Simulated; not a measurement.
# The band structure of Ga₂SSe monolayer

Ga₂SSe monolayer, with a = 3.509 Å in the plane. The bands below were calculated with the RPBE functional (a plane-wave cutoff of 420 eV and 18 × 18 × 1 k-points). Zero is the top of the valence band.

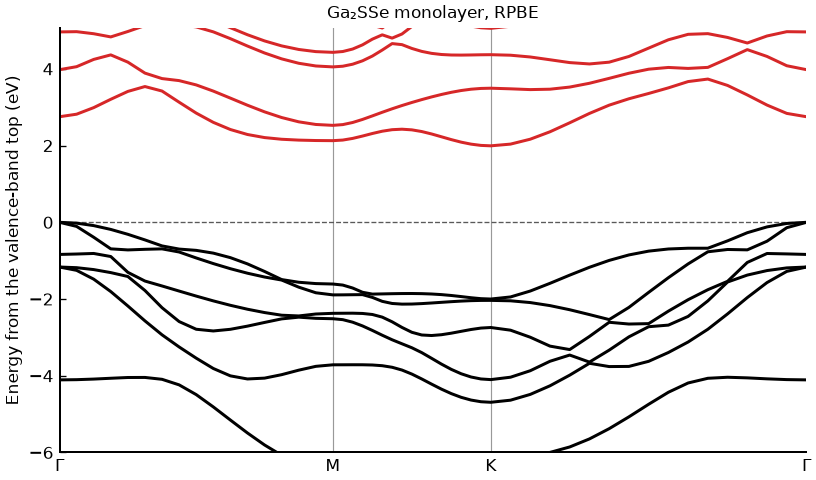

## Read from the plot

1. Where on the path is the highest filled state?
2. Where is the bottom of the conduction band?
3. Is the gap on this path direct, and how large is it?

## Answers

1. At Γ.
2. At K.
3. Indirect, 1.99 eV; the smallest vertical gap is 2.75 eV.

Gaps from RPBE tend to fall short of measured ones, often by a third or more. Spin–orbit coupling isn't included.

Run time: 49 s on 4 threads of Arm Neoverse N1, shared host (SCF, bands and DOS, RPBE-D3(BJ), Ga2SeS, 4 atoms, k-mesh 18×18×1, cutoff 420 eV).
